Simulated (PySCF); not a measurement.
# C5H11NO3Si (SMILES CC(=O)N[SiH]1OCCCO1): what the fields show

| atom | x (Å) | y (Å) | z (Å) |
| --- | --- | --- | --- |
| C | 3.8709 | -0.0122 | 0.5603 |
| C | 2.5349 | 0.6519 | 0.3180 |
| O | 2.3293 | 1.8325 | 0.4862 |
| N | 1.5446 | -0.1639 | -0.1067 |
| Si | 0.0006 | 0.5414 | -0.4512 |
| O | -0.7265 | -0.6204 | -1.3448 |
| C | -2.1221 | -0.7205 | -1.2819 |
| C | -2.6214 | -0.7559 | 0.1586 |
| C | -2.2514 | 0.5297 | 0.8909 |
| O | -0.8616 | 0.7404 | 0.9122 |
| H | 3.7699 | -0.7655 | 1.3391 |
| H | 4.5960 | 0.7330 | 0.8733 |
| H | 4.2163 | -0.4961 | -0.3510 |
| H | 1.7552 | -1.1328 | -0.2827 |
| H | 0.0976 | 1.7765 | -1.2113 |
| H | -2.5699 | 0.1323 | -1.8066 |
| H | -2.4013 | -1.6389 | -1.8072 |
| H | -3.7030 | -0.8879 | 0.1724 |
| H | -2.1490 | -1.5980 | 0.6670 |
| H | -2.7376 | 1.3837 | 0.4038 |
| H | -2.5804 | 0.4877 | 1.9337 |

Geometry: GFN2-xTB.

All numbers below come from PBE0/pcSseg-1, SCF density, gas phase, non-relativistic in PySCF 2.14.0.

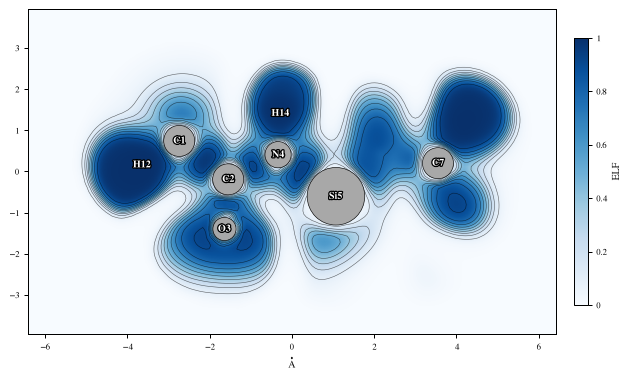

Figure 1. Electron localisation function on the plane of atoms C1, C2 and O3. Grey discs cover the atomic cores.

**What does the map show?**

- The section cuts through C, O, N, Si and H sites.
- C–O (1.21 Å): the ELF peaks at about 0.85 between the atoms (a multiple bond).
- C–N (1.35 Å): the ELF peaks at about 0.90 between the atoms (localised, covalent bonding).
- C–C (1.51 Å): the ELF peaks at about 0.95 between the atoms: a shared electron pair.
- Si–N (1.73 Å): the ELF peaks at about 0.95 between the atoms; a shared but strongly polarised pair.
- N–H (1.01 Å): the ELF climbs to about 1 towards the hydrogen, as it does in any bond to H (an ordinary covalent bond to hydrogen).
- The ELF also peaks beside O3 and O6, away from the bonds: lone-pair regions.

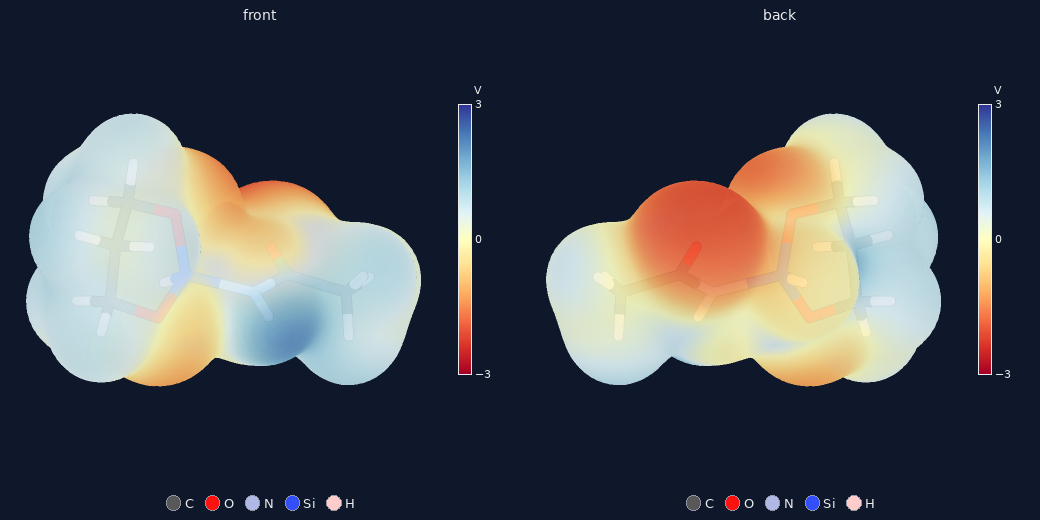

Figure 2. The electrostatic potential painted on the density surface at 0.002 e/bohr³, seen from the front and from behind; red is negative and blue positive.

**Which sites attract a positive test charge, and which a negative one?**

A positive charge is drawn to the negative regions and a negative charge to the positive ones. The most negative region (about −2.1 V, or −48 kcal/mol for a unit charge) lies over O3, the most positive (about +2.0 V, or +46 kcal/mol for a unit charge) over H14. O3 is a likely acceptor of a hydrogen bond.

The PBE0/pcSseg-1 NMR shielding run behind this (21 atoms in its input) took 1.9 min (wall time) on one thread of Arm Neoverse N1, with a peak memory of 1.1 GiB. The host was shared with other jobs, which can slow a run.
